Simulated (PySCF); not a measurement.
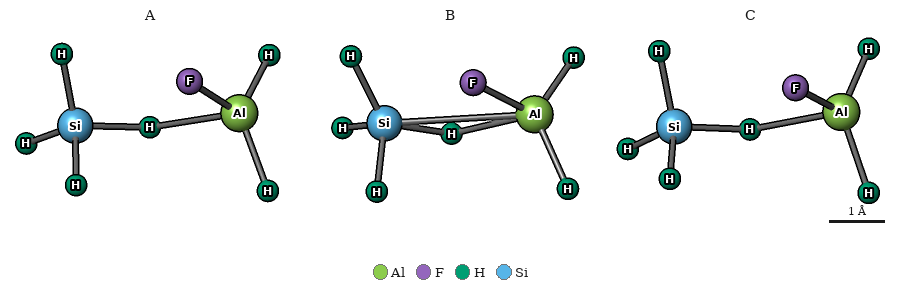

3 geometries from one relaxation of AlSiH6F (started from a transition state, displaced along its imaginary mode), in shuffled order. Style: ball-and-stick. Shown from a free direction.

Level of theory: RKS PBE0-D4/def2-TZVP, density fitting in PySCF 2.14.0. 

**Put them in the order of the run, from the start to the converged end.**

B, A, C. They are steps 0, 3, 17, at +52.2 kJ/mol, +4.71 kJ/mol relative to the last. The largest move after the best rigid fit is that of the F atom, 0.61 Å. By element the largest moves are F 0.61 Å, H 0.47 Å, Si 0.27 Å, Al 0.24 Å. Near-neighbour distances that change, for instance: F–Si 2.178 → 2.996 Å, Al–Si 2.781 → 3.137 Å, Al–H 1.824 → 2.018 Å, H–Si 1.526 → 1.476 Å. Among the angles between lasting bonds that change: H–Si–H 132.1° → 108.1°, H–Si–H 86.9° → 103.5°, H–Si–H 101.7° → 111.5°. Over 17 geometry steps the energy falls by 52.2 kJ/mol.

Run time: the PBE0-D4/def2-TZVP run behind this (9 atoms in its input) took 2.3 min of wall time on 4 threads of Arm Neoverse V1. The host was shared with other jobs, which can slow a run.
